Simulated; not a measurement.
## Electronic structure of AlB$_{2}$H$_{5}$O (SMILES BB[O][AlH2]) in real space

Input

```
crystal:
  periodic: [false, false, false]
  atoms:
    - {symbol: B, position_ang: [-1.005165, 1.769699, -0.112507]}
    - {symbol: B, position_ang: [0.381238, 0.848403, 0.068104]}
    - {symbol: O, position_ang: [0.440553, -0.491870, 0.047324]}
    - {symbol: Al, position_ang: [0.586139, -2.168223, 0.037333]}
    - {symbol: H, position_ang: [-1.364392, 2.178525, -1.182559]}
    - {symbol: H, position_ang: [-1.655431, 2.133873, 0.828661]}
    - {symbol: H, position_ang: [1.423590, 1.457255, 0.232726]}
    - {symbol: H, position_ang: [0.843364, -2.861144, -1.355545]}
    - {symbol: H, position_ang: [0.438602, -2.912818, 1.419464]}
basis:
  gaussian: {orbitals: def2-TZVPP}
hamiltonian: {xc: pbe0, dispersion: d4}
output: {orbitals: {seedname: orbitals}}
```

Run with:

```sh
dft run in.yaml --threads 2 --pin off --events-out ev --progress --plain --max-ram 4352MiB
```

Geometry: PBE0-D4/def2-TZVP.

These are results of an electronic-structure code, RKS PBE0-D4/def2-TZVPP, not measurements.

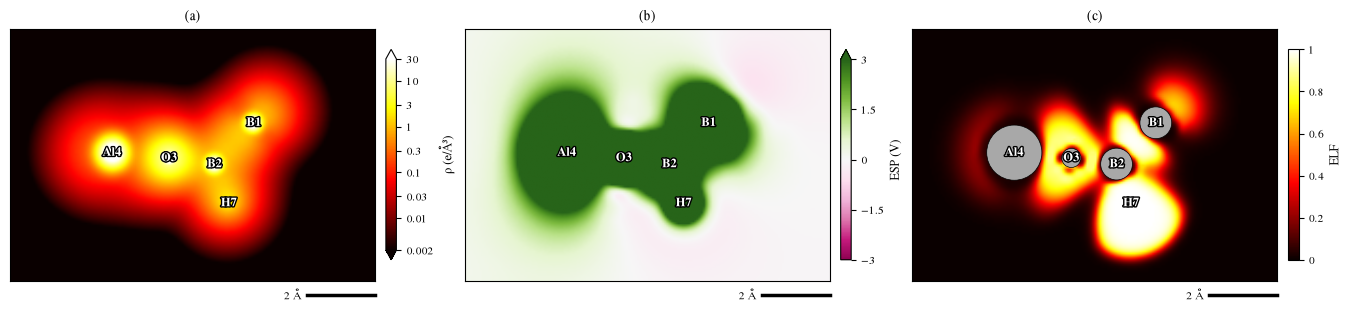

Figure 1. (a) electron density; (b) molecular electrostatic potential; (c) electron localisation function on the plane of atoms B1, B2 and O3. Grey discs cover the atomic cores in the ELF map.

What does the map show?

- The plane passes through B, O, Al and H nuclei.
- B–O (1.34 Å): ρ at the midpoint is about 2.1 e/Å³; the ELF peaks at about 0.85 between the atoms; a short, strongly polar bond.
- B–B (1.67 Å): ρ at the midpoint is about 1.2 e/Å³; the ELF peaks at about 1 between the atoms: a covalent bond.
- Al–O (1.68 Å): ρ at the midpoint is about 0.87 e/Å³; the ELF peaks at about 0.85 in the valence shell of O, 0.7 Å from its nucleus, and is about 0.35 at the midpoint.
- B–H (1.22 Å): ρ is about 1.2 e/Å³ halfway; the ELF climbs to about 1 towards the hydrogen, as it does in any bond to H (an ordinary covalent bond to hydrogen).
- The ELF also peaks beside O3, away from the bonds: lone-pair regions.
- In this plane, outside the dense part of the molecule, the potential is most negative (−0.5 V) near H6, which lies off the plane.

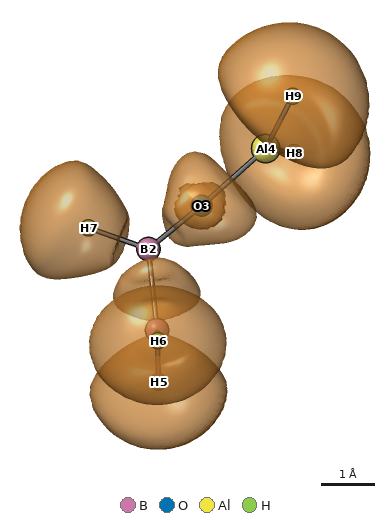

Figure 2. Isosurface of the electron localisation function at 0.75 (orange), seen at an oblique angle. Only the valence region is drawn (cores and ρ < 0.01 e/Å³ removed).

Describe the localisation domains.

The ELF exceeds this value in one region between bonded B–B atoms (shared pairs), five regions around hydrogen nuclei and one region on O in which the atom's valence shell and bonds are merged.

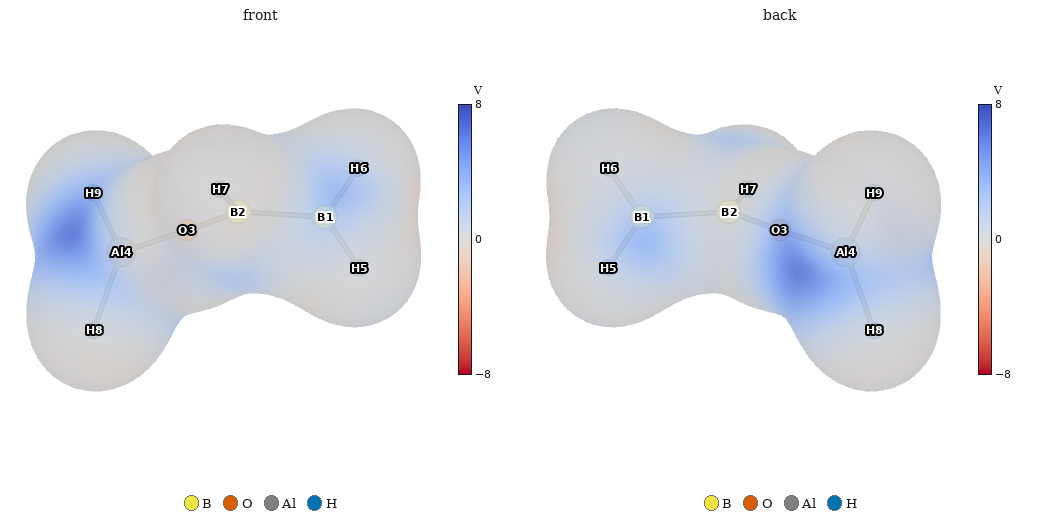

Figure 3. The electrostatic potential painted on the density surface at 0.004 e/bohr³, seen from the front and from behind; the colour scale runs from red (negative) to blue (positive).

Describe the electrostatic potential map.

The most negative region (about −0.5 V) lies over H6, the most positive (about +5.9 V) over Al4.

The PBE0-D4/def2-TZVPP single point behind this (9 atoms in its input) needed 2.8 s (wall time) on 2 threads of Arm Neoverse V1. The host was shared with other jobs. The program was a development build.
